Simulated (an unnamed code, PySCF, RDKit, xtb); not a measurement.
# Which structure has the formula C3H2FMg+?, part 2 of 2

Given the formula C3H2FMg+ (charge +1) and nothing else, which arrangement of the atoms is the most stable in the gas at 400 K, and what are its properties?

xtb, the unnamed code and PySCF; isolated molecules. Earlier steps stand in the parts before.

## Step 11: c629a at CCSD(T)/def2-SVP

Input file input.yaml:

```yaml
crystal:
  periodic: [false, false, false]
  atoms:
    - symbol: C
      position_ang: [-2.794751, -0.218404, -0.826069]
    - symbol: C
      position_ang: [-1.267411, -2.303466, -0.578060]
    - symbol: C
      position_ang: [-2.056624, -1.226153, -0.706552]
    - symbol: F
      position_ang: [-5.067408, 2.885862, -1.188911]
    - symbol: Mg
      position_ang: [-4.044756, 1.488653, -1.026888]
    - symbol: H
      position_ang: [-1.690934, -3.286703, -0.324291]
    - symbol: H
      position_ang: [-0.179502, -2.227107, -0.723491]
basis:
  gaussian:
    orbitals: def2-SVP
total_charge: 1
correlation:
  method: ccsd_t
  frozen_orbitals: {F: 1, H: 0, Mg: 1, C: 1}
```

Run with:

```
$ dft run input.yaml --threads 1 --pin off --max-ram 2610MiB --events-out events.jsonl --progress --plain --runs-dir runs
```

The program printed, shortened:

```text
Warning: RAYON_NUM_THREADS=1 ignored (pool sized by the plan → 1); use --threads N
Functional definition: HF
  name "HF"
[...]
819 factors; integrals over basis functions are off by at most 9.7e-4 eV
[...]
mean field -11246.23177254 eV, -413.2913946711 hartree, gradient 1.3e-6 eV, S^2 0.000000; 0 other end points of the search recorded, 0 dependent functions left out; unrestricted orbitals would lower it
5 core orbitals not correlated: weight in the atoms' cores, before any rotation towards them, 1.000 or more for the frozen orbitals, at most 0.000 for the correlated occupied ones
reference -11246.23177254 eV, -413.2913946711 hartree; 15, 15 occupied and 64, 64 virtual orbitals, 819 factors
second order -15.52807435 eV of doubles, -0.00000000 eV of singles
cycle   1  -15.61417610 eV  change   -8.6e-2 eV  update   1.3e-1
[...]
cycle  12  -16.26835255 eV  change    9.2e-6 eV  update   1.5e-5
perturbative correction -0.61371350 eV, -0.0225535550 hartree
Total energy: -11263.11383858 eV, -413.9117991551 hartree
```

Wall time 8.4 s (1 thread of Arm Neoverse V2, shared host).

For c629a the log finds that unrestricted Hartree-Fock orbitals lie lower, a sign to watch the closed-shell reference there.

## Step 12: Putting it together

Energies in kcal/mol from c666a; G adds the thermal terms to the CCSD(T)/def2-SVP + MP2/def2-TZVPP - MP2/def2-SVP energy. The columns left of the relaxed level are at the tight-binding geometries.

```csv
label,SMILES,spin,GFN2-xTB,HF/STO-3G,r2SCAN-D4/def2-SVP,PBE0-D3(BJ)/def2-SVP,HF/def2-SVP,MP2/def2-SVP,CCSD(T)/def2-SVP + MP2/def2-TZVPP - MP2/def2-SVP,G,share at equilibrium,T1
c666a,[F][Mg][c]1c[cH+]1,singlet,0.0,0.0,0.0,0.0,0.0,0.0,0.0,0.0,100.0 %,0.012
c629a,[CH2+]C#[C][Mg][F],singlet,13.5,42.9,29.7,25.8,25.4,25.1,18.2,16.7,< 0.1 %,0.019
```

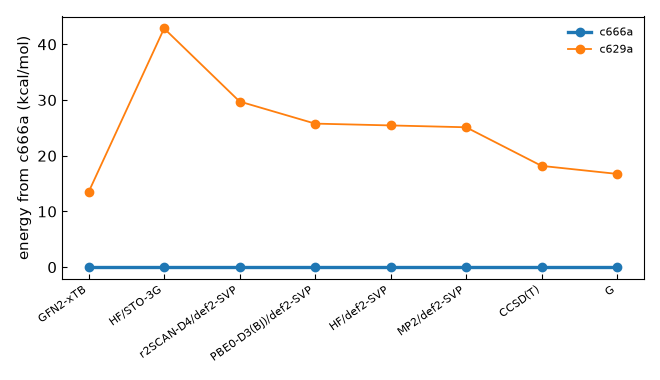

The finalists at each level, measured from c666a.

Lowest found: c666a, `[F][Mg][c]1c[cH+]1`, a singlet of point group C2v. Bond lengths: C1–C2 1.386 Å, C1–C3 1.386 Å, C2–C3 1.345 Å, C1–Mg5 2.147 Å, F4–Mg5 1.738 Å, C2–H6 1.092 Å, C3–H7 1.092 Å. Angles: C1–C2–C3 61.0°, C2–C1–C3 58.0°, C2–C1–Mg5 151.0°, C3–C1–Mg5 151.0°, C1–C3–C2 61.0°, C1–Mg5–F4 179.9°, C1–C2–H6 148.7°, C3–C2–H6 150.3°, C1–C3–H7 148.7°, C2–C3–H7 150.3°.

```xyz
7

C    -2.4158   -0.7206   -0.7781
C    -1.5553   -1.2040    0.1957
C    -1.9218   -2.0156   -0.8124
F    -4.5838    2.1296   -2.2850
Mg   -3.6144    0.8541   -1.6102
H    -0.9945   -1.0281    1.1166
H    -1.8782   -2.9850   -1.3143
```

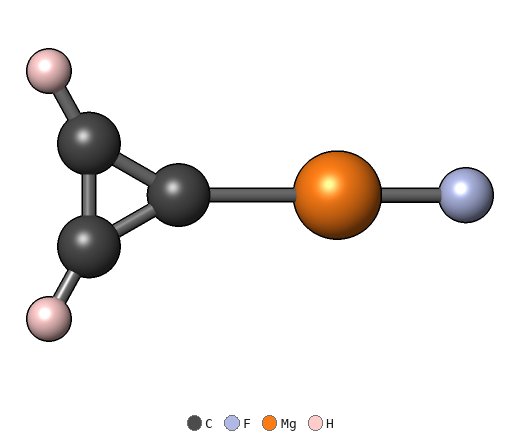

The lowest structure found, seen from a chosen angle (carbon dark grey, fluorine light blue, magnesium orange, hydrogen pink).

## Step 13: Density, orbitals and dipole (PBE0/def2-TZVPD)

Input file input.yaml:

```yaml
crystal:
  periodic: [false, false, false]
  atoms:
    - {symbol: C, position_ang: [-2.415762, -0.720554, -0.778077]}
    - {symbol: C, position_ang: [-1.555273, -1.204006, 0.195682]}
    - {symbol: C, position_ang: [-1.921758, -2.015604, -0.812444]}
    - {symbol: F, position_ang: [-4.583760, 2.129641, -2.285030]}
    - {symbol: Mg, position_ang: [-3.614369, 0.854087, -1.610151]}
    - {symbol: H, position_ang: [-0.994470, -1.028058, 1.116572]}
    - {symbol: H, position_ang: [-1.878162, -2.985016, -1.314275]}
basis:
  gaussian: {orbitals: def2-TZVPD}
total_charge: 1
magnetization: {spin_polarized: false}
hamiltonian: {xc: {name: PBE0}}
output: {forces: true, orbitals: {seedname: orbitals}}
```

Run with:

```
$ dft run input.yaml --threads 1 --pin off --max-ram 2610MiB --events-out events.jsonl --progress --plain --runs-dir runs
```

The program printed, shortened:

```text
Warning: RAYON_NUM_THREADS=1 ignored (pool sized by the plan → 1); use --threads N
[... 2 set-up lines as earlier in the session ...]
[...]
1129 factors; their error is unknown
[...]
mean field -11289.88486571 eV, -414.8956162560 hartree, gradient 6.8e-6 eV, S^2 0.000000; 0 other end points of the search recorded, 0 dependent functions left out
[...]
reference -11289.88491510 eV, -414.8956180709 hartree; 20, 20 occupied and 184, 184 virtual orbitals, 1129 factors
[...]
Atom 2 at    -1.921758    -2.015604    -0.812444 Å, force     0.064404     0.116286     0.161781 eV/Å
Atom 3 at    -4.583760     2.129641    -2.285030 Å, force     0.204557    -0.269411     0.142641 eV/Å
Atom 4 at    -3.614369     0.854087    -1.610151 Å, force    -0.174040     0.229324    -0.121453 eV/Å
Atom 5 at    -0.994470    -1.028058     1.116572 Å, force    -0.198559    -0.065862    -0.327955 eV/Å
Atom 6 at    -1.878162    -2.985016    -1.314275 Å, force    -0.013465     0.343953     0.181153 eV/Å
Dipole moment:     0.985926    -1.296857     0.685957 e Å
```

Wall time 9.3 s (1 thread of Arm Neoverse V2, shared host).

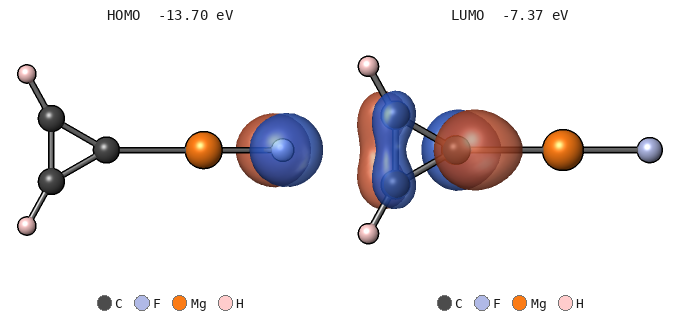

Frontier orbitals of this run, surfaces at ±0.2 Å^-3/2.

## Step 14: Frequencies after a tight-binding relaxation (GFN2-xTB)

Input file start.xyz:

```xyz
7
c666a
C     -2.415762    -0.720554    -0.778077
C     -1.555273    -1.204006     0.195682
C     -1.921758    -2.015604    -0.812444
F     -4.583760     2.129641    -2.285030
Mg    -3.614369     0.854087    -1.610151
H     -0.994470    -1.028058     1.116572
H     -1.878162    -2.985016    -1.314275
```

Run with:

```
$ xtb start.xyz --gfn 2 --ohess tight --chrg 1
```

The program printed, shortened:

```text
[...]
         ::                     SUMMARY                     ::
         :::::::::::::::::::::::::::::::::::::::::::::::::::::
         :: total energy             -12.177662728881 Eh    ::
         :: gradient norm              0.000013972246 Eh/a0 ::
         :: HOMO-LUMO gap              2.740791657586 eV    ::
         ::.................................................::
         :: SCC energy               -12.335110874472 Eh    ::
         :: -> isotropic ES            0.196625815984 Eh    ::
         :: -> anisotropic ES         -0.014518509636 Eh    ::
         :: -> anisotropic XC          0.009531820317 Eh    ::
         :: -> dispersion             -0.002668753928 Eh    ::
         :: repulsion energy           0.157448145590 Eh    ::
         :: add. restraining           0.000000000000 Eh    ::
         :: total charge               1.000000000000 e     ::
         :::::::::::::::::::::::::::::::::::::::::::::::::::::
[...]
          | TOTAL ENERGY              -12.177662728881 Eh   |
          | TOTAL ENTHALPY            -12.137406013964 Eh   |
          | TOTAL FREE ENERGY         -12.171242475828 Eh   |
          | GRADIENT NORM               0.000013975024 Eh/α |
[...]
```

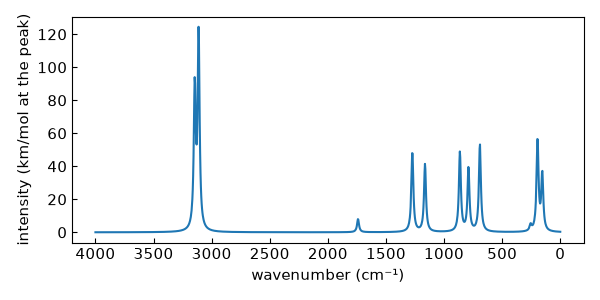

Harmonic infrared spectrum, unscaled, lines broadened by 10 cm⁻¹.

## Step 15: Electronic excitations (TD-CAM-B3LYP/def2-SVPD)

An in-house driver calls PySCF's response routines at TD-CAM-B3LYP/def2-SVPD; it has no typed input.

The program printed:

```text
coarse grid: 7208 points
cycle   1  E = -414.6757062341  dE =  8.694e-01  |g| = 6.879e-01  |ddm| = 3.991e+00
cycle   2  E = -414.5349850610  dE =  1.407e-01  |g| = 1.226e+00  |ddm| = 1.649e+00
cycle   3  E = -414.7877744379  dE = -2.528e-01  |g| = 5.431e-02  |ddm| = 9.022e-01
cycle   4  E = -414.7886228443  dE = -8.484e-04  |g| = 2.836e-02  |ddm| = 1.720e-01
cycle   5  E = -414.7888517359  dE = -2.289e-04  |g| = 5.544e-03  |ddm| = 6.801e-02
cycle   6  E = -414.7888594735  dE = -7.738e-06  |g| = 3.140e-03  |ddm| = 1.595e-02
final grid: 67504 points
cycle   7  E = -414.8416067121  dE = -1.573e-05  |g| = 3.740e-03  |ddm| = 4.651e-02
cycle   8  E = -414.8416061369  dE =  5.752e-07  |g| = 4.089e-03  |ddm| = 1.224e-02
cycle   9  E = -414.8416103529  dE = -4.216e-06  |g| = 3.120e-04  |ddm| = 5.922e-03
cycle  10  E = -414.8416103776  dE = -2.477e-08  |g| = 7.742e-05  |ddm| = 7.317e-04
cycle  11  E = -414.8416103797  dE = -2.068e-09  |g| = 8.689e-06  |ddm| = 2.068e-04
cycle  12  E = -414.8416103797  dE = -3.217e-11  |g| = 6.703e-06  |ddm| = 3.277e-05
converged SCF energy = -414.8416103797

Static polarisability (au): isotropic 38.295, principal 28.422 38.450 48.014

Singlet excitations
state   eV       nm        f      main configurations
  1   5.8890    210.5   0.01142   H-3->L 0.65, H-2->L 0.31
  2   6.1133    202.8   0.00000   H-3->L+1 0.71, H-2->L+1 0.23
  3   6.5511    189.3   0.00000   H-1->L 0.95
  4   6.6076    187.6   0.00323   H->L 0.95
  5   6.6721    185.8   0.02901   H-1->L+2 0.96
  6   6.6735    185.8   0.03223   H->L+2 0.95
  7   6.7557    183.5   0.00000   H-4->L 0.91
  8   7.3035    169.8   0.00009   H-4->L+1 0.94

Triplet excitations (Tamm-Dancoff, eV): 4.8254 5.7145 6.2742
```

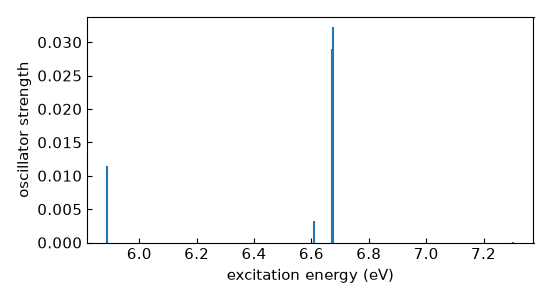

Vertical excitations as sticks.

The roots found:

```csv
excited state,energy (eV),strength
1,5.889,0.0114
2,6.113,0.0000
3,6.551,0.0000
4,6.608,0.0032
5,6.672,0.0290
6,6.673,0.0322
7,6.756,0.0000
8,7.303,0.0001
```

## Step 16: NMR shieldings (GIAO PBE0/pcSseg-1)

An in-house driver calls PySCF's response routines at GIAO PBE0/pcSseg-1; it has no typed input.

The program printed:

```text
coarse grid: 7208 points
cycle   1  E = -414.6319939713  dE =  8.320e-01  |g| = 7.284e-01  |ddm| = 2.590e+00
cycle   2  E = -413.5429340309  dE =  1.089e+00  |g| = 2.447e+00  |ddm| = 2.282e+00
cycle   3  E = -414.7251359860  dE = -1.182e+00  |g| = 1.413e-01  |ddm| = 1.920e+00
cycle   4  E = -414.7264741328  dE = -1.338e-03  |g| = 1.269e-01  |ddm| = 2.492e-01
cycle   5  E = -414.7302702145  dE = -3.796e-03  |g| = 2.849e-02  |ddm| = 9.837e-02
cycle   6  E = -414.7304194866  dE = -1.493e-04  |g| = 1.048e-02  |ddm| = 2.519e-02
cycle   7  E = -414.7304429887  dE = -2.350e-05  |g| = 8.244e-04  |ddm| = 8.546e-03
cycle   8  E = -414.7304431713  dE = -1.826e-07  |g| = 2.338e-04  |ddm| = 1.400e-03
final grid: 67504 points
cycle   9  E = -414.7670002322  dE = -1.513e-05  |g| = 4.493e-03  |ddm| = 1.741e-02
cycle  10  E = -414.7670001333  dE =  9.888e-08  |g| = 4.673e-03  |ddm| = 6.682e-03
cycle  11  E = -414.7670041826  dE = -4.049e-06  |g| = 9.697e-04  |ddm| = 3.584e-03
cycle  12  E = -414.7670043231  dE = -1.405e-07  |g| = 1.009e-04  |ddm| = 6.534e-04
cycle  13  E = -414.7670043251  dE = -1.965e-09  |g| = 2.556e-05  |ddm| = 8.634e-05
cycle  14  E = -414.7670043251  dE = -8.026e-11  |g| = 1.415e-05  |ddm| = 2.719e-05
converged SCF energy = -414.7670043251

GIAO shielding tensors (ppm)
atom      isotropic    diamagn.    paramagn.     s11        s22        s33       span
  0 C      -31.955     267.495    -299.449   -258.242    -82.090    244.469    502.711
  1 C      -14.946     237.204    -252.150   -141.130   -108.755    205.047    346.177
  2 C      -14.947     259.508    -274.455   -141.134   -108.755    205.047    346.181
  3 F      403.597     472.362     -68.765    361.743    366.008    483.040    121.297
  4 Mg     541.488     704.589    -163.101    444.290    477.038    703.137    258.846
  5 H       19.690      25.894      -6.203     13.861     21.756     23.454      9.593
  6 H       19.690      30.107     -10.416     13.861     21.756     23.454      9.593
```

Isotropic shieldings, averaged over atoms that the bond graph makes equivalent (absolute, not shifts):

```csv
atoms,shielding (ppm)
C1,-32.0
"C2, C3",-14.9
F4,403.6
Mg5,541.5
"H6, H7",19.69
```

## Step 17: One electron fewer at the same geometry (PBE0/def2-TZVPD)

Changes to input.yaml since step 13:

```diff
@@ -12,5 +12,4 @@
   gaussian: {orbitals: def2-TZVPD}
-total_charge: 1
-magnetization: {spin_polarized: false}
-hamiltonian: {xc: {name: PBE0}}
-output: {forces: true, orbitals: {seedname: orbitals}}
+total_charge: 2
+magnetization: {spin_polarized: true, initial_magnetization: 1}
+hamiltonian: {xc: pbe0}
```

Run with:

```
$ dft run input.yaml --threads 1 --pin off --max-ram 2610MiB --events-out events.jsonl --progress --plain --runs-dir runs
```

The program printed, shortened:

```text
Warning: RAYON_NUM_THREADS=1 ignored (pool sized by the plan → 1); use --threads N
[... 2 set-up lines as earlier in the session ...]
[...]
1129 factors; their error is unknown
[...]
mean field -11273.35619907 eV, -414.2881989605 hartree, gradient 2.6e-6 eV, S^2 0.757236; 6 other end points of the search recorded, 0 dependent functions left out
reference -11273.35624808 eV, -414.2882007617 hartree; 20, 19 occupied and 184, 185 virtual orbitals, 1129 factors
Total energy: -11273.35624808 eV, -414.2882007617 hartree
```

Wall time 2.5 min (1 thread of Arm Neoverse V2, shared host); peak memory 0.71 GiB.

Difference from the parent: 16.53 eV.

## Step 18: One electron more at the same geometry (PBE0/def2-TZVPD)

Input file input.yaml:

```yaml
crystal:
  periodic: [false, false, false]
  atoms:
    - symbol: C
      position_ang: [-2.415762, -0.720554, -0.778077]
    - symbol: C
      position_ang: [-1.555273, -1.204006, 0.195682]
    - symbol: C
      position_ang: [-1.921758, -2.015604, -0.812444]
    - symbol: F
      position_ang: [-4.583760, 2.129641, -2.285030]
    - symbol: Mg
      position_ang: [-3.614369, 0.854087, -1.610151]
    - symbol: H
      position_ang: [-0.994470, -1.028058, 1.116572]
    - symbol: H
      position_ang: [-1.878162, -2.985016, -1.314275]
basis:
  gaussian: {orbitals: def2-TZVPD}
magnetization: {spin_polarized: true, initial_magnetization: 1}
hamiltonian: {xc: {name: PBE0}}
scf: {lower_state_search: off}
```

Run with:

```
$ dft run input.yaml --threads 1 --pin off --max-ram 2610MiB --events-out events.jsonl --progress --plain --runs-dir runs
```

The program printed, shortened:

```text
Warning: RAYON_NUM_THREADS=1 ignored (pool sized by the plan → 1); use --threads N
[... 2 set-up lines as earlier in the session ...]
[...]
1129 factors; their error is unknown
[...]
mean field -11295.21627356 eV, -415.0915418806 hartree, gradient 8.9e-6 eV, S^2 0.753184; 0 other end points of the search recorded, 0 dependent functions left out
reference -11295.21632170 eV, -415.0915436498 hartree; 21, 20 occupied and 183, 184 virtual orbitals, 1129 factors
Total energy: -11295.21632170 eV, -415.0915436498 hartree
Checks for a lower state left out: stability, starts, cluster_reference, orbital_swaps, neighbouring_geometries, increment
```

Run time: 9 s. Hardware: 1 thread of Arm Neoverse V2, shared host.

Parent less the species with the added electron: 5.33 eV.

## Step 19: The triplet at the same geometry (PBE0/def2-TZVPD)

Input file input.yaml:

```yaml
crystal:
  periodic: [false, false, false]
  atoms:
    - {symbol: C, position_ang: [-2.415762, -0.720554, -0.778077]}
    - {symbol: C, position_ang: [-1.555273, -1.204006, 0.195682]}
    - {symbol: C, position_ang: [-1.921758, -2.015604, -0.812444]}
    - {symbol: F, position_ang: [-4.583760, 2.129641, -2.285030]}
    - {symbol: Mg, position_ang: [-3.614369, 0.854087, -1.610151]}
    - {symbol: H, position_ang: [-0.994470, -1.028058, 1.116572]}
    - {symbol: H, position_ang: [-1.878162, -2.985016, -1.314275]}
basis:
  gaussian:
    orbitals: def2-TZVPD
magnetization:
  spin_polarized: true
  initial_magnetization: 2
total_charge: 1
hamiltonian:
  xc: {name: PBE0}
```

Run with:

```
$ dft run input.yaml --threads 1 --pin off --max-ram 2610MiB --events-out events.jsonl --progress --plain --runs-dir runs
```

The program printed, shortened:

```text
Warning: RAYON_NUM_THREADS=1 ignored (pool sized by the plan → 1); use --threads N
[... 2 set-up lines as earlier in the session ...]
[...]
1129 factors; their error is unknown
[...]
mean field -11285.24806880 eV, -414.7252171126 hartree, gradient 1.4e-5 eV, S^2 2.006216; 6 other end points of the search recorded, 0 dependent functions left out
reference -11285.24811734 eV, -414.7252188964 hartree; 21, 19 occupied and 183, 185 virtual orbitals, 1129 factors
Total energy: -11285.24811734 eV, -414.7252188964 hartree
```

Wall time 33 s (1 thread of Arm Neoverse V2, shared host); peak memory 0.7 GiB.

It lies 4.64 eV above the singlet.

## Step 20: Stability of the closed-shell solution (PBE0/def2-SVP)

Input file run.py:

```python
from pyscf import gto, dft

mol = gto.M(
    atom=[
    ('C', (-2.415762, -0.720554, -0.778077)),
    ('C', (-1.555273, -1.204006, 0.195682)),
    ('C', (-1.921758, -2.015604, -0.812444)),
    ('F', (-4.583760, 2.129641, -2.285030)),
    ('Mg', (-3.614369, 0.854087, -1.610151)),
    ('H', (-0.994470, -1.028058, 1.116572)),
    ('H', (-1.878162, -2.985016, -1.314275)),
],
    max_memory=1860,
    verbose=3,
    charge=1,
    basis='def2-svp',
)

myscf = dft.RKS(mol)
myscf.xc = 'pbe0'
myscf = myscf.density_fit(auxbasis='def2-universal-jkfit')
myscf.grids.level = 3
myscf.max_cycle = 100
myscf.kernel()
if not myscf.converged:
    myscf = myscf.newton().run(myscf.mo_coeff, myscf.mo_occ)

e_final = myscf.e_tot
print('E = %.10f Eh' % e_final)
mo_i, mo_e, stable_i, stable_e = myscf.stability(internal=True, external=True, return_status=True)
print('stable: internal', stable_i, 'external', stable_e)
```

Run with:

```
$ OMP_NUM_THREADS=1 python run.py
```

The program printed:

```text
converged SCF energy = -414.574475459617
E = -414.5744754596 Eh
<class 'pyscf.df.df_jk.DFRKS'> wavefunction is stable in the internal stability analysis
<class 'pyscf.df.df_jk.DFRKS'> wavefunction is stable in the real -> complex stability analysis
<class 'pyscf.df.df_jk.DFRKS'> wavefunction is stable in the RHF/RKS -> UHF/UKS stability analysis
stable: internal True external True
```

## Step 21: What came out

What follows sums up all 2 parts.

```
                                                       quantity                                                                     value
                                         lowest structure found                                          [F][Mg][c]1c[cH+]1, singlet, C2v
                                                  next finalist                    [CH2+]C#[C][Mg][F], singlet, 16.7 kcal/mol higher in G
                      share at equilibrium, among the finalists                                                                   100.0 %
                                                         funnel  58 starts, 30 minima at GFN2-xTB, 16 screening runs, 3 relaxed, 2 ranked
harmonic wavenumbers, lowest and highest (PBE0-D3(BJ)/def2-SVP)                                                          73 and 3304 cm⁻¹
                            rotational constants, same geometry                                              1.043, 0.05059, 0.04825 cm⁻¹
                                  HOMO energy (PBE0/def2-TZVPD)                                                                 -13.70 eV
                                  LUMO energy (PBE0/def2-TZVPD)                                                                  -7.37 eV
                                HOMO–LUMO gap (PBE0/def2-TZVPD)                                                                   6.33 eV
                     lowest excitation (TD-CAM-B3LYP/def2-SVPD)                                                       5.89 eV (f = 0.011)
            lowest triplet excitation, same level, Tamm-Dancoff                                                                   4.83 eV
                                     vertical ionisation energy                                                                  16.53 eV
                 vertical recombination energy (electron added)                                                                   5.33 eV
                                  vertical triplet less singlet                                                                  +4.64 eV
```

In words: The lowest structure found is `[F][Mg][c]1c[cH+]1`. The margin of 16.7 kcal/mol over the next finalist is beyond the usual error of the last level; it says nothing of structures that weren't ranked. GFN2-xTB, HF/STO-3G, r2SCAN-D4/def2-SVP, PBE0-D3(BJ)/def2-SVP, HF/def2-SVP and MP2/def2-SVP already put its bonding pattern lowest among the structures in one piece. Lowest found is not proven lowest: the search is finite, and each finalist counts with one conformer. Patterns outside the rules of the enumeration were met only by chance. Bonds to the alkali or alkaline-earth atom are largely ionic, and its place along soft bends is ill-defined.
